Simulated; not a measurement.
# CH₄FNSi (SMILES [CH2][Si](=[NH2+])F) (charge +1, doublet): what the fields show

The calculation's input:

```
crystal:
  periodic: [false, false, false]
  atoms:
    - {symbol: C, position_ang: [-0.346101, 0.335936, 1.219814]}
    - {symbol: F, position_ang: [1.859017, 1.158294, -0.467611]}
    - {symbol: N, position_ang: [0.247909, 3.194436, 0.321251]}
    - {symbol: Si, position_ang: [0.583328, 1.587520, 0.356186]}
    - {symbol: H, position_ang: [-0.035665, -0.710727, 1.178352]}
    - {symbol: H, position_ang: [-1.236551, 0.576541, 1.804450]}
    - {symbol: H, position_ang: [0.817151, 3.867668, -0.191723]}
    - {symbol: H, position_ang: [-0.539782, 3.625366, 0.801898]}
basis:
  gaussian: {orbitals: def2-TZVPD}
total_charge: 1
magnetization: {spin_polarized: true, initial_magnetization: 1}
hamiltonian: {xc: pbe0}
output: {forces: true, orbitals: {seedname: orbitals}}
```

Launched as:

```sh
dft run input.yaml --threads 2 --pin off --max-ram 4350MiB --events-out events.jsonl --progress --plain --runs-dir runs
```

Geometry: PBE0-D3(BJ)/pcseg-1.

Theory: isolated molecule in a Gaussian basis; Kohn-Sham density functional theory, functional PBE0.

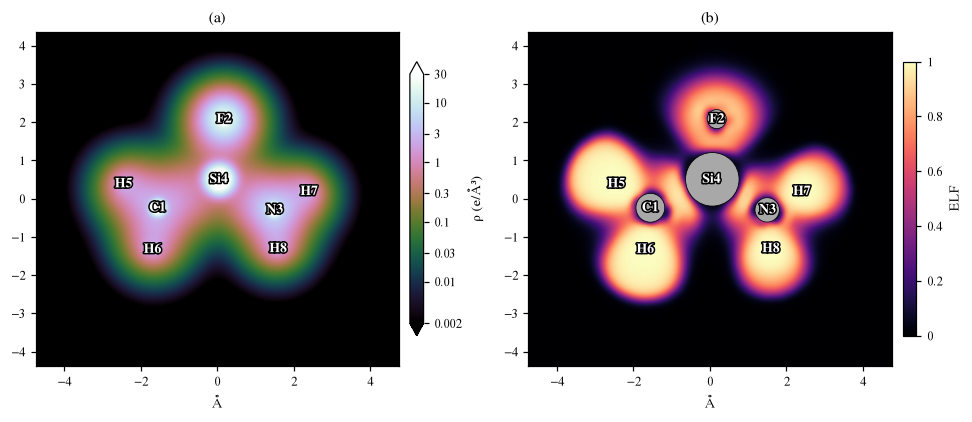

Figure 1. (a) electron density; (b) electron localisation function on the molecular plane. Grey discs cover the atomic cores in the ELF map.

Q: Read the bonding off the picture.

A: Atoms in the plane: C, F, N, Si and H.
Si–F (1.58 Å): ρ is about 1.3 e/Å³ halfway; the ELF peaks at about 0.80 in the valence shell of F, 0.6 Å from its nucleus, and is about 0.55 at the midpoint.
Si–N (1.64 Å): the density is about 1.3 e/Å³ at the midpoint; the ELF peaks at about 0.90 between the atoms, as expected for a short, strongly polar bond.
C–Si (1.78 Å): ρ is about 1.1 e/Å³ halfway; the ELF peaks at about 0.95 between the atoms: localised, covalent bonding.
N–H (1.02 Å): ρ is about 2.9 e/Å³ halfway; the ELF climbs to about 1 towards the hydrogen, as it does in any bond to H (an ordinary covalent bond to hydrogen).
C–H (1.09 Å): ρ at the midpoint is about 2.1 e/Å³; the ELF climbs to about 1 towards the hydrogen: a covalent bond by its length.
The ELF also peaks beside F2, away from the bonds: non-bonding electrons, paired or unpaired.

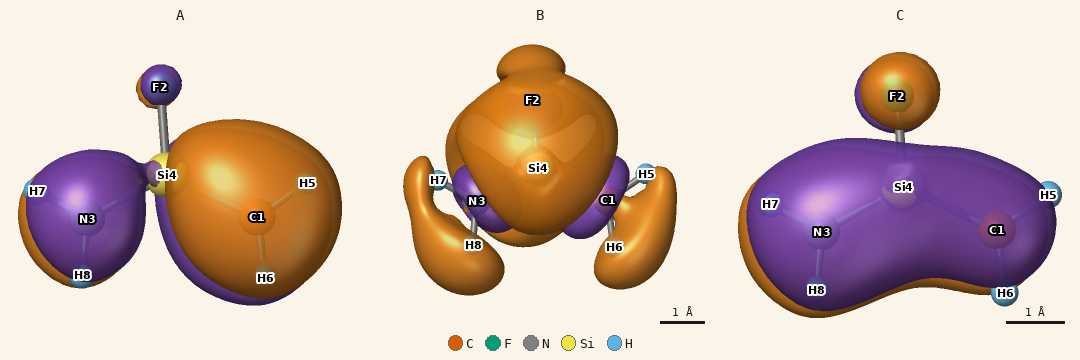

Figure 2. Three frontier orbitals at ±0.05 Å⁻³ᐟ² (orange and purple are the two phases), in no order.

Q: Order the three orbitals by energy and name them. All are α orbitals.

A: C is the HOMO−1 (α) (−15.34 eV). It lies mainly on N3 (about 55 %), Si4 (about 25 %) and C1 (about 10 %); it changes sign across the molecular plane (π type); π-bonding across C1–Si4 and N3–Si4. A is the HOMO (α) (−13.91 eV). Its weight (Hirshfeld) is mainly on C1 (about 55 %), N3 (about 15 %) and Si4 (about 15 %); it changes sign across the molecular plane (π type); π-antibonding (a node) across N3–Si4. B is the LUMO (α) (−6.30 eV). By Hirshfeld shares it lies mainly on Si4 (about 55 %), C1 (about 15 %), F2 (about 10 %) and N3 (about 10 %); it is symmetric in the molecular plane (an in-plane orbital: σ, lone-pair or in-plane π type).

Q: What is the gap between the highest occupied and lowest empty α orbitals?

A: 7.61 eV between the orbital energies.

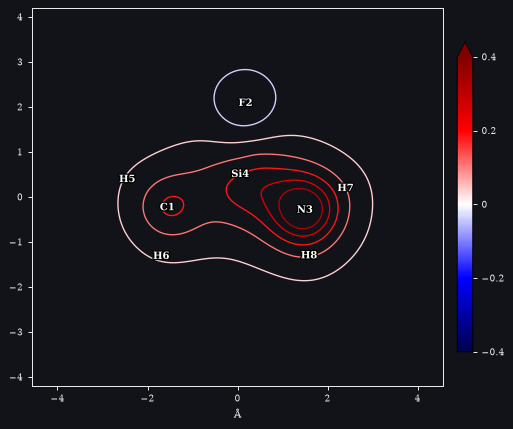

Figure 3. The HOMO−1 (α) on a plane 0.8 Å above the molecular plane (values in Å⁻³ᐟ²; the overall sign is arbitrary).

Q: Describe this orbital and give its energy.

A: Its weight (Hirshfeld) is mainly on N3 (about 55 %), Si4 (about 25 %) and C1 (about 10 %); it changes sign across the molecular plane (π type); π-bonding across C1–Si4 and N3–Si4. Its energy is −15.34 eV.

Cost: the run behind this (8 atoms in its input) took 3.3 s of wall time on 2 threads of Intel Xeon 6975P-C (Granite Rapids). The host was shared, so the time is rough. The program was a development build.
